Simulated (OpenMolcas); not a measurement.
## Run report: BH$_{2}$, spin-orbit calculation (part 1 of 2)

System: BH$_{2}$, multiplicity 2, SMILES [BH2].
Method: CASPT2/ANO-R1, sfX2C (OpenMolcas 26.06).

The geometry comes from this level: PBE0-D4/def2-TZVP.

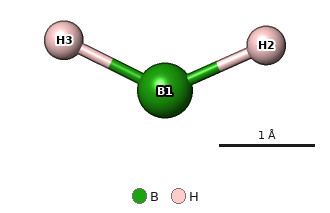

Fig. 1: The structure as given in the input (ball-and-stick view, seen at a tilt; atoms are numbered from 1 in the order of the input).

**Input file**
```
&gateway
  basisset
  B.ANO-R1....
  B1 0.265070 -0.167660 0.129730 angstrom
  End of Basis
  basisset
  H.ANO-R1....
  H2 0.292070 1.014920 0.270850 angstrom
  H3 -0.557150 -0.847260 -0.400590 angstrom
  End of Basis
  ricd
  finite
  rx2c
  amfi
  angmom
  0.0 0.0 0.0

&seward

&rasscf
  fileorb
  $CurrDir/step2.RasOrb
  spin
  2
  nactel
  1 0 0
  inactive
  3
  ras2
  2
  orblisting
  Few

&caspt2
  ipea
  0
  imaginary
  0.1
>>> COPY $Project.JobMix JOB001

&rassi
  nrofjobiphs
  1 all
  spinorbit
  ejob
  socoupling
  1
```

Run on 1 thread of Intel Xeon (Granite Rapids), 64 GiB of memory available, shared host.

Launch command:
```bash
export MOLCAS_MEM=1860
pymolcas step5.inp > step5.log
```

**What the program printed**
```
--- Start Module: gateway ---

                                              &GATEWAY

                       available to each process: 1.9 GB of memory, 1 thread

++    Symmetry information:
      ---------------------

                    Character Table for C1

                             E
                    a        1  x, y, xy, Rz, z, xz, Ry, yz, Rx, I
--

++    Basis set information:
      ----------------------

      Basis set label: B.ANO-R...3S2P1D.

      Electronic valence basis set:
      ------------------
      Associated Effective Charge   5.000000 au
      Associated Actual Charge      5.000000 au
      Nuclear Model: Finite nucleus - Gaussian distribution
        Gaussian exponent, Xi/bohr**(-2):  7.11787E+08

      Shell  nPrim  nBasis  Cartesian Spherical Contaminant
         s      12       3        X
         p       7       2        X
         d       3       1                 X

      Basis set label: H.ANO-R...2S1P.

      Electronic valence basis set:
      ------------------
      Associated Effective Charge   1.000000 au
      Associated Actual Charge      1.000000 au
      Nuclear Model: Finite nucleus - Gaussian distribution
        Gaussian exponent, Xi/bohr**(-2):  2.12482E+09

      Shell  nPrim  nBasis  Cartesian Spherical Contaminant
         s       7       2        X
         p       4       1        X
--

++    Molecular structure info:
      -------------------------

                    ************************************************
                    **** Cartesian Coordinates / bohr, angstrom ****
                    ************************************************

     Center  Label                x              y              z                     x              y              z
        1      B1               0.500910      -0.316831       0.245154              0.265070      -0.167660       0.129730
        2      H2               0.551932       1.917921       0.511832              0.292070       1.014920       0.270850
        3      H3              -1.052861      -1.601089      -0.757005             -0.557150      -0.847260      -0.400590

                    ***************************************
                    *    InterNuclear Distances / bohr    *
                    ***************************************

               1 B1            2 H2            3 H3
    1 B1       0.000000
    2 H2       2.251186        0.000000
    3 H3       2.251188        4.070472        0.000000

                    *******************************************
                    *    InterNuclear Distances / angstrom    *
                    *******************************************

               1 B1            2 H2            3 H3
    1 B1       0.000000
    2 H2       1.191276        0.000000
    3 H3       1.191277        2.154001        0.000000

                    **************************************
                    *    Valence Bond Angles / degree    *
                    **************************************
                          Atom centers                 Phi
                      2 H2       1 B1       3 H3       129.40
--

            Nuclear Potential Energy              4.68777321 au

--- Stop Module: gateway /rc=_RC_ALL_IS_WELL_ ---

--- Start Module: seward ---

                                              &SEWARD

                       available to each process: 1.9 GB of memory, 1 thread

               SEWARD will generate:
                  Multipole Moment integrals up to order  2
                  Kinetic Energy integrals
                  Nuclear Attraction integrals (finite nuclei - Gaussian type)
                  One-Electron Hamiltonian integrals
                  Velocity integrals
                  Relativistic X2C integrals
                  Orbital angular momentum around (  0.0000   0.0000   0.0000 )
                  Velocity quadrupole around (  0.3846  -0.2433   0.1882 )
                  Atomic mean-field integrals
                  RI decomposed two-electron repulsion integrals stored Cholesky style
                   - acCD auxiliary basis
                   - CD Threshold:   1.00E-04

                   Integrals are discarded if absolute value <: 1.00E-14
                   Integral cutoff threshold is set to       <: 1.00E-16

            Nuclear Potential Energy              4.68777321 au

      Basis set specifications :
      Symmetry species         a
      Basis functions           24

--- Stop Module: seward /rc=_RC_ALL_IS_WELL_ ---

--- Start Module: rasscf ---

                                              &RASSCF

                       available to each process: 1.9 GB of memory, 1 thread

      Header of the ONEINT file:
      --------------------------

      OrdInt status: non-squared

      Cartesian coordinates in angstrom:
      -----------------------------------------------------
      No.  Label        X            Y            Z
      -----------------------------------------------------
       1   B1         0.26507000  -0.16766000   0.12973000
       2   H2         0.29207000   1.01492000   0.27085000
       3   H3        -0.55715000  -0.84726000  -0.40059000
      -----------------------------------------------------
      Nuclear repulsion energy =    4.68777321

++    Wave function specifications:
      -----------------------------

      Number of closed shell electrons           6
      Number of electrons in active shells       1
      Max number of holes in RAS1 space          0
      Max nr of electrons in RAS3 space          0
      Number of inactive orbitals                3
      Number of active orbitals                  2
      Number of secondary orbitals              19
      Spin quantum number                      0.5
      State symmetry                             1
--

++    Orbital specifications:
      -----------------------

      Symmetry species                           1
                                                 a
      Frozen orbitals                            0
      Inactive orbitals                          3
      Active orbitals                            2
      RAS1 orbitals                              0
      RAS2 orbitals                              2
      RAS3 orbitals                              0
      Secondary orbitals                        19
      Deleted orbitals                           0
      Number of basis functions                 24
--

++    CI expansion specifications:
      ----------------------------

      Number of CSFs                             2
      Number of determinants                     2
      Number of root(s) required                 1
      Root chosen for geometry opt.              1
      CI root used                               1

      highest root included in the CI            1
      max. size of the explicit Hamiltonian      2
--

++    Optimization specifications:
      ----------------------------

      RASSCF algorithm: LK RI/DF
      Maximum number of macro iterations       200
      Maximum number of SX iterations          100
      Threshold for RASSCF energy            1.000E-08
      Threshold for max MO rotation          1.000E-01
      Threshold for max BLB element          1.000E-04
      Level shift parameter                  5.000E-01
      Make Quasi-Newton update
--

      The MO-coefficients are taken from the file:
      step2.RasOrb
      Title: RASSCF average (pseudo-natural) orbitals

      Total molecular charge    0.00

      ************************************************************************************************************************
      *                                            Wave function control section                                             *
      ************************************************************************************************************************

                                         RASSCF iterations: Energy and convergence statistics
                                         ----------------------------------------------------

          iter iter root      energy       change     param      element    value   shift minimum  type update hh:mm:ss
 Nr of preliminary CI iterations:   1
 ###############################################################################
 ###    WARNING: Problems in orbital optimization.                           ###
 ###############################################################################
  Warning: In symmetry  1, orbital p=   5 has diagonal density matrix element D(p,p) close to zero. D(p,p)=  4.422628E-22
        1   1    3    1   -25.76352607    0.00E+00   3.40E-06    2   6 1  4.86E-06   0.50   0.00    SX    NO    0:00:00
 ###############################################################################
 ###    WARNING: Problems in orbital optimization.                           ###
 ###############################################################################
  Warning: In symmetry  1, orbital p=   5 has diagonal density matrix element D(p,p) close to zero. D(p,p)=  6.234018E-19
        2   1    3    1   -25.76352607   -5.01E-11   2.08E-06    2   6 1  2.24E-06   0.50   0.00    SX    NO    0:00:00
 ###############################################################################
 ###    WARNING: Problems in orbital optimization.                           ###
 ###############################################################################
  Warning: In symmetry  1, orbital p=   5 has diagonal density matrix element D(p,p) close to zero. D(p,p)=  6.258710E-19
        3   1    2    1   -25.76352607   -3.05E-11   1.31E-06    2   4 1 -1.27E-06   0.50   0.00    SX    NO    0:00:00
 ###############################################################################
 ###    WARNING: Problems in orbital optimization.                           ###
 ###############################################################################
  Warning: In symmetry  1, orbital p=   5 has diagonal density matrix element D(p,p) close to zero. D(p,p)=  3.987194E-19
        4   1    2    1   -25.76352607   -1.08E-11   8.14E-07    2   4 1 -7.95E-07   0.50   0.00    SX    NO    0:00:00
      Convergence after  4 iterations
        5   1    2    1   -25.76352607   -2.39E-12   8.14E-07    2   4 1 -4.98E-07   0.50   0.00    SX    NO    0:00:00

      ************************************************************************************************************************
                                                      Wave function printout:
                       occupation of active orbitals, and spin coupling of open shells (u,d: Spin up or down)
      ************************************************************************************************************************

      Note: transformation to natural orbitals
      has been made, which may change the order of the CSFs.

      printout of CI-coefficients larger than  0.05 for root  1
      energy=     -25.763526
      conf/sym  11     Coeff  Weight
             1  u0   1.00000 1.00000

      Natural orbitals and occupation numbers for root  1
      sym 1:   1.000000   0.000000

      ************************************************************************************************************************
      *                                                    Final results                                                     *
      ************************************************************************************************************************

++    Final optimization conditions:
      ------------------------------

      Average CI energy                             -25.76352607
      RASSCF energy for state  1                    -25.76352607
      Super-CI energy                                -0.00000000
      RASSCF energy change                           -0.00000000
      Max change in MO coefficients              -1.545E-06
      Max non-diagonal density matrix element     8.138E-07
      Maximum BLB matrix element                 -4.983E-07
      (orbital pair   2,   4 in symmetry   1)
      Norm of electronic gradient            8.596E-07
--

      Final state energy(ies):
      ------------------------

::    RASSCF root number  1 Total energy:    -25.76352607

++    Molecular orbitals:
      -------------------

      Pseudonatural active orbitals and approximate occupation numbers

      Molecular orbitals for symmetry species 1: a

      Orbital                 1         2         3         4         5
      Energy            -7.6390   -0.6675   -0.5175   -0.1040    0.1114
      Occ. No.           2.0000    2.0000    2.0000    1.0000    0.0000

     1 B1     1s         0.9994   -0.0497   -0.0000    0.0165   -0.0000
     2 B1     2s        -0.0011    0.5877   -0.0000    0.4976   -0.0000
     3 B1     3s        -0.0018   -0.0013   -0.0000    0.0450   -0.0000
     4 B1     2px        0.0000   -0.1365    0.2146    0.6620   -0.4844
     5 B1     3px        0.0002    0.0144   -0.0258    0.0229   -0.0000
     6 B1     2py       -0.0000    0.0863    0.4707   -0.4187   -0.0927
     7 B1     3py       -0.0001   -0.0091   -0.0566   -0.0145    0.0000
     8 B1     2pz        0.0000   -0.0668    0.1697    0.3240    0.8699
     9 B1     3pz        0.0001    0.0071   -0.0204    0.0112   -0.0000
    10 B1     3d2-       0.0000    0.0212   -0.0306   -0.0385    0.0000
    11 B1     3d1-       0.0001    0.0194   -0.0113   -0.0252    0.0000
    12 B1     3d0       -0.0002   -0.0215   -0.0132    0.0054   -0.0000
    13 B1     3d1+       0.0002    0.0174   -0.0251    0.0058    0.0000
    14 B1     3d2+      -0.0001   -0.0218   -0.0469    0.0266   -0.0000
    15 H2     1s         0.0020    0.2620    0.3523   -0.1103    0.0000
    16 H2     2s        -0.0002   -0.1508   -0.1657    0.0508   -0.0000
    17 H2     2px       -0.0001   -0.0042    0.0046    0.0131   -0.0000
    18 H2     2py       -0.0006   -0.0174   -0.0086   -0.0079    0.0000
    19 H2     2pz       -0.0001   -0.0042    0.0017    0.0065   -0.0000
    20 H3     1s         0.0020    0.2620   -0.3523   -0.1103    0.0000
    21 H3     2s        -0.0002   -0.1508    0.1657    0.0508   -0.0000
    22 H3     2px        0.0004    0.0100   -0.0087    0.0129   -0.0000
    23 H3     2py        0.0004    0.0137   -0.0002   -0.0085    0.0000
    24 H3     2pz        0.0002    0.0070   -0.0048    0.0062   -0.0000
--

      Von Neumann Entropy (Root   1) =  0.50000

      Mulliken population analysis for root number:  1
      -----------------------------------------------

++    Molecular charges:
      ------------------
```

Timing: the OpenMolcas run behind this (3 atoms in its input) needed 1.4 s on one thread of Intel Xeon 6975P-C (Granite Rapids). The machine was shared with other jobs.
